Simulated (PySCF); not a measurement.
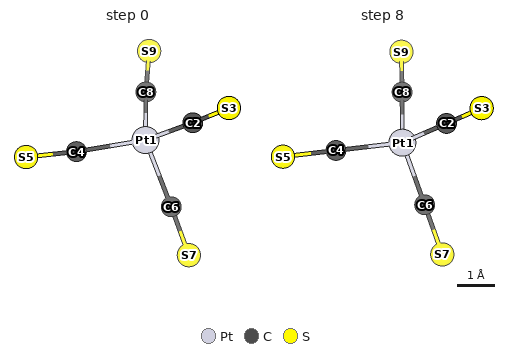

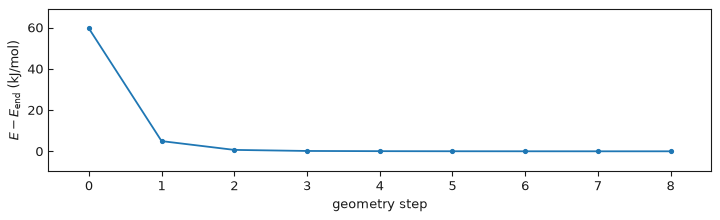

First and last geometry of a relaxation of PtC4S4, with the history of the run. The picture is a ball-and-stick view, seen face on.

The start comes from GFN2-xTB. Its atoms were then displaced at random by about 0.03 Å.

These are results of PBE0-D3(BJ)/def2-SVP geometry optimisation, gas phase in PySCF 2.14.0, density-fitted response routines, not measurements. 

**Read the history and describe the run.**

It converged. The atom that moves furthest after the best rigid fit is C4 (0.14 Å). By element the largest moves are C 0.14 Å, Pt 0.09 Å, S 0.08 Å. Some distances before and after: Pt1–C6 2.101 → 1.936 Å, C4–S5 1.447 → 1.544 Å, Pt1–C4 2.030 → 1.935 Å, C6–S7 1.503 → 1.545 Å. Bond angles that change, for instance: Pt1–C4–S5 176.1° → 179.9°, C2–Pt1–C6 105.6° → 109.2°, C4–Pt1–C8 112.1° → 109.0°. After 8 geometry steps the energy has fallen by 59.6 kJ/mol.

The PBE0-D3(BJ)/def2-SVP geometry optimisation behind this (9 atoms in its input) needed 8.3 min on one thread of Intel Xeon at 2.5 GHz, with a peak memory of 0.71 GiB. The host was shared with other jobs.
